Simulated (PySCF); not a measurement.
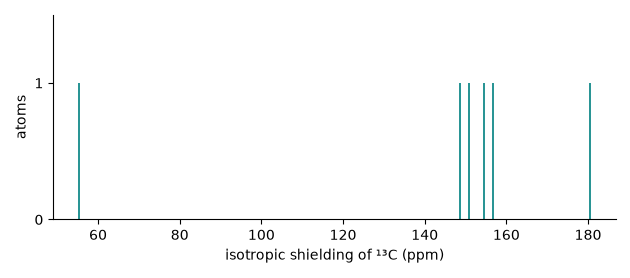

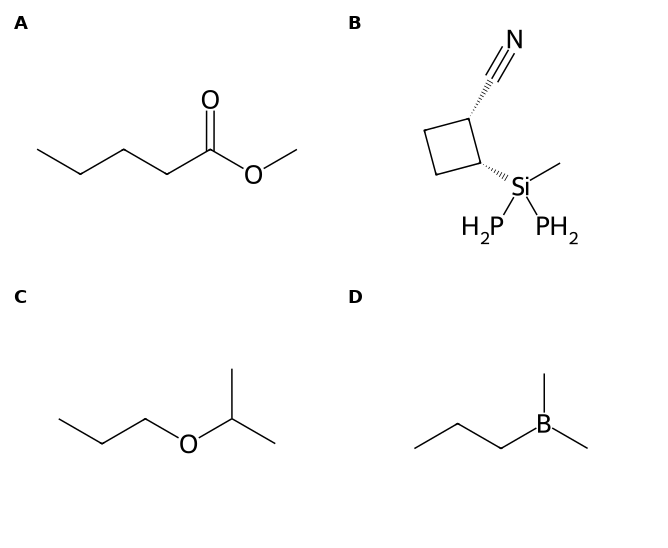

The sticks are computed shieldings of one of the molecules, for one fixed geometry (PBE0-D3(BJ)/def2-SVP) with near-equal lines merged to their mean. Low shielding means a high chemical shift. Method: GIAO PBE/pcSseg-1 NMR shielding, non-relativistic, gas phase (PySCF 2.14.0).

Match the spectrum to a structure.

B, `C[Si](P)(P)[C@@H]1CC[C@@H]1C#N`. Its 6 C atoms give lines at 55.3, 148.7, 150.7, 154.5, 156.7, 180.6 ppm.

Cost: 4 timed runs behind this (PBE/pcSseg-1 NMR shielding; inputs of 19 to 23 atoms) needed 29 s to 1.7 min of wall time each, on one thread (processor not recorded).
